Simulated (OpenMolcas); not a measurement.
```
&GATEWAY
Basis set
Tm.ANO-RCC-VDZP.
Tm1 0.0 0.0 0.0 Angstrom
End of basis
Basis set
Br.ANO-RCC-VDZP.
L1 2.940000 0.000000 0.000000 Angstrom
L2 0.000000 2.940000 0.000000 Angstrom
L3 0.000000 0.000000 2.940000 Angstrom
End of basis
Basis set
Ca.EMB-AIMP.Sanchez-Sanz.10s7p.1s1p.ECP.CsCaBr3.
PseudoCharge
* 3 symmetry-unique lattice sites within 7.6 angstrom
End of basis
Basis set
Cs.EMB-AIMP.Sanchez-Sanz.0s.0s.ECP.CsCaBr3.
PseudoCharge
* 4 symmetry-unique lattice sites within 7.6 angstrom
End of basis
Basis set
Br.EMB-AIMP.Sanchez-Sanz.0s.0s.ECP.CsCaBr3.
PseudoCharge
* 12 symmetry-unique lattice sites within 7.6 angstrom
End of basis
Symmetry
XYZ
AngMom=0.0 0.0 0.0
AMFI
RICD
XField
1570 Angstrom 0
* Evjen-weighted lattice charges
&SEWARD
&RASSCF
FileOrb=start.orb
Symmetry=2
Spin=2
nActEl=13 0 0
Inactive=69 66
Ras2=0 7
CIRoot=7 7 1
SDav=7
CIMx=300
Iter=150 100
PrWF=0.3
OrbListing=Nothing
MaxOrb=0
LevShft=1.0
>>> COPY $Project.JobIph JOB001
&RASSI
NrOfJobIphs=1 7
1 2 3 4 5 6 7
IphNames
JOB001
EJob
SpinOrbit
DIPRint=1.0
SOCoupling=1000.0
Subsets=2
Property=9
'ANGMOM' 1 'ANGMOM' 2 'ANGMOM' 3 'MLTPL  1' 1 'MLTPL  1' 2 'MLTPL  1' 3
'AMFI' 1 'AMFI' 2 'AMFI' 3
SOProperty=3
'ANGMOM' 1 'ANGMOM' 2 'ANGMOM' 3
```

Run as:
```bash
OMP_NUM_THREADS=1 MOLCAS_MEM=2457 MOLCAS_PROJECT=a pymolcas a.inp > a.log  # once for each step of the input, in one work folder
```

Computed with OpenMolcas: state-averaged CASSCF, active space 13 electrons in the shell 4f, basis ANO-RCC-VDZP on all atoms, DKH2 scalar Hamiltonian, spin-orbit coupling by RASSI with atomic mean-field integrals. Powder susceptibility by Van Vleck's formula.

Tm²⁺ (4f¹³) as a dopant in CsCaBr₃, a cluster with its 6 nearest Br⁻ at 2.940 Å (octahedron) embedded in model potentials and point charges; the geometry was set, not optimised. The cluster and the levels that result:

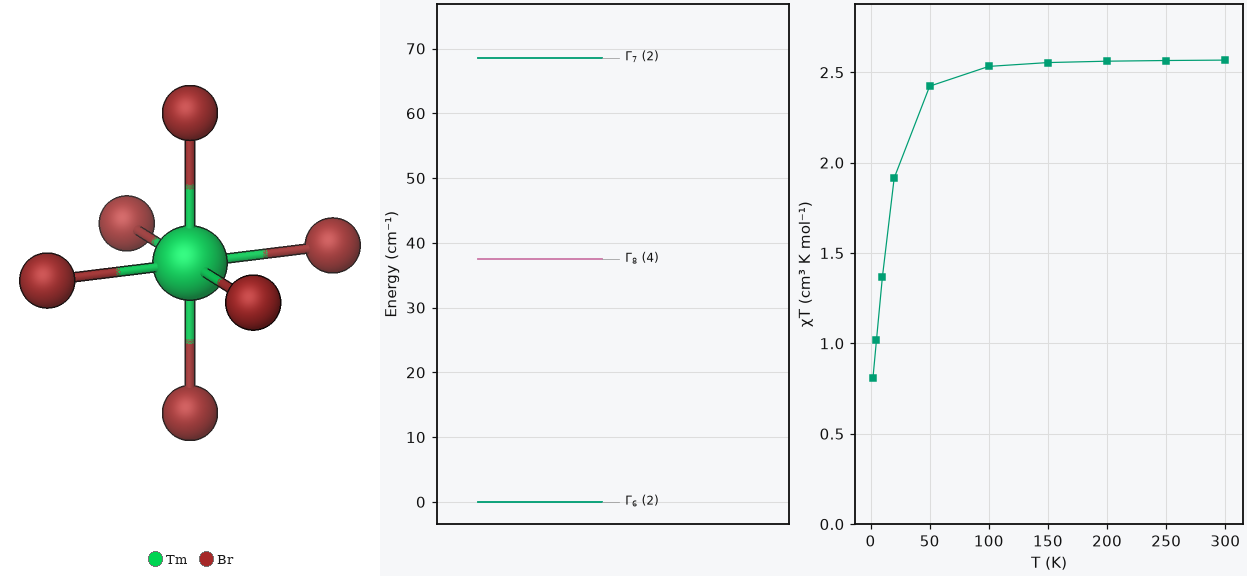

Labels give the representation in O, Td, D4 or D3 as the site allows (double group for half-integer spin) where it could be assigned and, in brackets, the degeneracy; spin-free states, where drawn, share the zero of the spin-orbit levels.

The ground level is Γ₆, a Kramers doublet, 100 % from states of spin multiplicity 2. Its principal g values are 2.66, 2.66 and 2.66, isotropic. The next level lies at 37 cm⁻¹ (Γ₈). The lowest J multiplet spreads over 69 cm⁻¹. χT is 0.806 cm³ K mol⁻¹ at 2 K and 2.57 at 300 K, an effective moment of 4.53 μB. The active orbitals hold 100 % metal character (Löwdin), and the Mulliken charge of the metal is +1.38.

Caveat: covalent bonds, ligand orbitals missing from the active space; the geometry is set by hand, with no relaxation and no charge compensation.

The OpenMolcas run behind this (15 atoms in its input) took 67 s (wall time) on one thread of Arm Neoverse V2. The host was shared, so the time is rough.
